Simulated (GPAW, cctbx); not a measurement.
# PbSe: does the functional change the density? PBE, LDA, RPBE and r²SCAN

PbSe, cubic, space group Fm3̄m (No. 225), with a = 6.209 Å. The same cell was run with PBE, LDA, RPBE and r²SCAN in GPAW, and the bars show how far three structure factors of the conventional cell lie from those by PBE. The geometry is the one relaxed with PBE. Core electrons are frozen as in free atoms, for r²SCAN as in those by PBE.

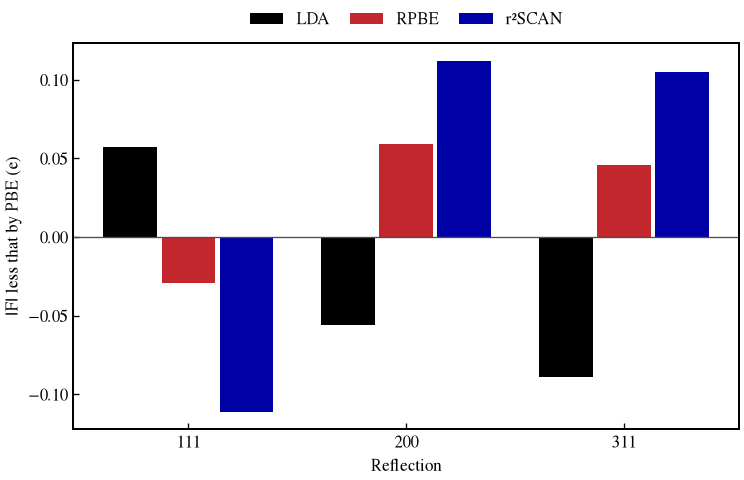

| functional | F(111) (e) | F(200) (e) | F(311) (e) |
| --- | --- | --- | --- |
| PBE | 178.282 | 405.922 | 159.647 |
| LDA | 178.339 | 405.866 | 159.558 |
| RPBE | 178.253 | 405.981 | 159.693 |
| r²SCAN | 178.171 | 406.034 | 159.752 |

The largest difference is 0.112 e, by r²SCAN on 200. For comparison, bonding itself changes |F| of 200 by 0.453 e with PBE, so the choice of functional is a small correction to it.

Values given without a source come from calculations.

Run times and hardware (PbSe), on shared hosts:

| program | run | level | atoms | k-mesh | cutoff | hardware | runs | wall time |
| --- | --- | --- | --- | --- | --- | --- | --- | --- |
| GPAW | SCF and density | PBE | 2 | 5×5×5 | 450 eV | 4 MPI ranks of Arm Neoverse V2 | 1 | 4.6 s |
| cctbx | structure factors | – | – | – | – | 1 thread of Arm Neoverse V2 | 3 | 0.25 to 0.29 s each |
| GPAW | SCF and density | LDA | 2 | 5×5×5 | 450 eV | 4 MPI ranks of Arm Neoverse V2 | 1 | 4.5 s |
| GPAW | SCF and density | RPBE | 2 | 5×5×5 | 450 eV | 4 MPI ranks of Arm Neoverse V2 | 1 | 4.8 s |
| GPAW | SCF and density | r2SCAN | 2 | 5×5×5 | 450 eV | 4 MPI ranks of Arm Neoverse V2 | 1 | 23 s |

Each time is that of one step. Some steps read the files of earlier runs, which need not all be listed here.
